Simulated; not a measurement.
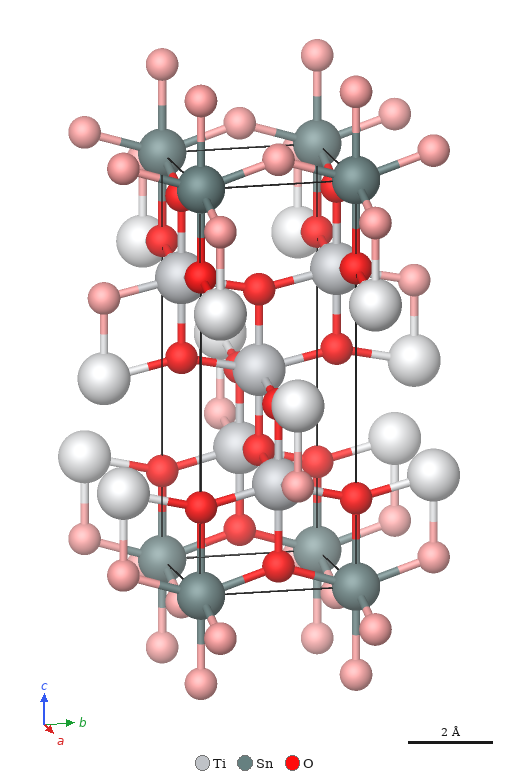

Figure: ball-and-stick view slightly off an axis. Thin lines show the conventional unit cell, with boundary atoms drawn in all their periodic places. Every bond is drawn to its end, so some atoms lie outside the box, in fainter colours.

Ti3SnO8, space group P-4m2 (No. 115), a = 3.839 Å, b = 3.839 Å, c = 10.044 Å, α = 90.00°, β = 90.00°, γ = 90.00°. Provenance: a structure type filled with these elements by a generator (whether the compound takes this form wasn't checked). Earlier steps of the study, as a rule a relaxation of our own, may have changed the cell and positions, so they can lie some per cent off the listed ones. It was run through an electronic-structure code as a DFT input.

This one geometry was computed with an electronic-structure code (DFT, plane waves, PAW) at three levels of theory: PBEsol, r2SCAN and PBE.

**Which level gives the highest pressure at this volume, and what does that say about its equilibrium volume?**

Highest: PBE (0.0 GPa), which points to the largest equilibrium volume. Lowest, with the smallest volume: PBEsol (-5.6 GPa) and r2SCAN (-5.2 GPa). Levels within 0.5 GPa of each other can't be told apart.

**How does the band gap change with the level of theory?**

PBEsol: a gap of 2.10 eV, indirect; PBE: a gap of 2.13 eV, indirect; r2SCAN: a gap of 2.50 eV, indirect.

**Collect the results in a table.**

| level | cutoff (eV) | k-mesh of the run's cell | gap (eV) | pressure (GPa) |
| --- | --- | --- | --- | --- |
| PBEsol | 420 | 8×8×4 | 2.10 | -5.6 |
| r2SCAN | 500 | 8×8×4 | 2.50 | -5.2 |
| PBE | 420 | 8×8×4 | 2.13 | 0.0 |

Gaps are taken on the k-mesh, the band path or extra points of each run.

Wall time of the runs with 12 atoms in the input: PBEsol single point, 21 s; PBE single point, 26 s; r2SCAN single point, 35 s. They ran on 4 threads of AMD EPYC 9R45 (Zen 5). Launch command: `dft run input.yaml --threads 4 --pin off --max-ram 8192MiB --backend cpu --events-out ev --progress --plain --runs-dir out`. This isn't a like-for-like benchmark. The hosts were shared with other jobs. The program was a development build.
